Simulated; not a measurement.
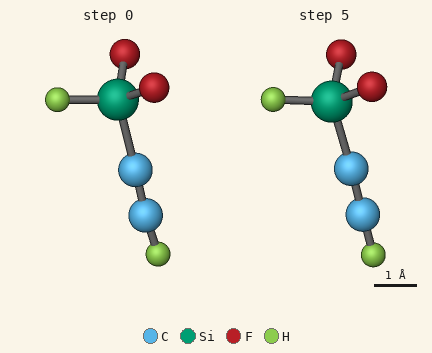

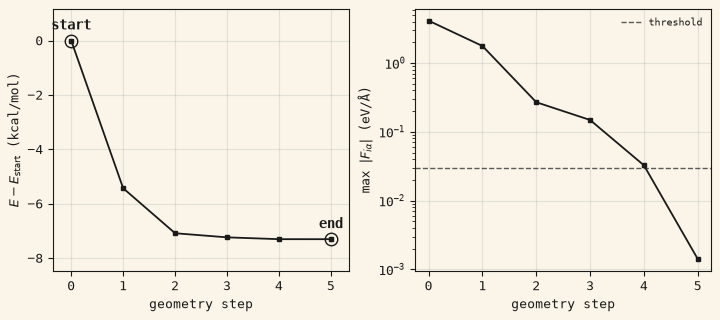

First and last geometry of a relaxation of C₂H₂F₂Si (coarse preliminary run), with the history of the run. The picture is a ball-and-stick view, seen from a free direction.

The start comes from a force field.

All numbers below come from an electronic-structure code, RKS PBE-D4/def2-SVP.

The input:
```yaml
crystal:
  periodic: [false, false, false]
  atoms:
    - {symbol: C, position_ang: [0.057200, 0.894000, 1.772000]}
    - {symbol: C, position_ang: [0.011000, 0.367100, 0.700900]}
    - {symbol: Si, position_ang: [-0.012600, -0.513700, -0.959800]}
    - {symbol: F, position_ang: [-0.799300, -1.830400, -0.830600]}
    - {symbol: F, position_ang: [-0.618500, 0.440800, -2.073600]}
    - {symbol: H, position_ang: [-0.001400, 1.459900, 2.697800]}
    - {symbol: H, position_ang: [1.424900, -0.885700, -1.352400]}
basis:
  gaussian: {orbitals: def2-SVP}
hamiltonian: {xc: pbe, dispersion: d4}
relax: {f_tol: 0.03, max_steps: 200}
```

What do the curves and the structures tell?

Answer. It converged. Si3 moves most after the best rigid fit: 0.071 Å. By element the largest moves are Si 0.071 Å, C 0.055 Å, F 0.054 Å, H 0.034 Å. Near-neighbour distances that change, for instance: Si3–F4 1.539 → 1.625 Å, C2–Si3 1.880 → 1.821 Å, Si3–H7 1.536 → 1.487 Å, Si3–F5 1.587 → 1.625 Å. Among the angles between lasting bonds that change: C2–C1–H6 172.5° → 179.7°, F4–Si3–F5 112.2° → 107.3°, C2–Si3–H7 109.1° → 113.1°. Over 5 geometry steps the energy falls by 7.31 kcal/mol. Largest force component: 4.1 eV/Å at the start, 0.0014 eV/Å at the end. The run took about 15 core-seconds on a shared host.
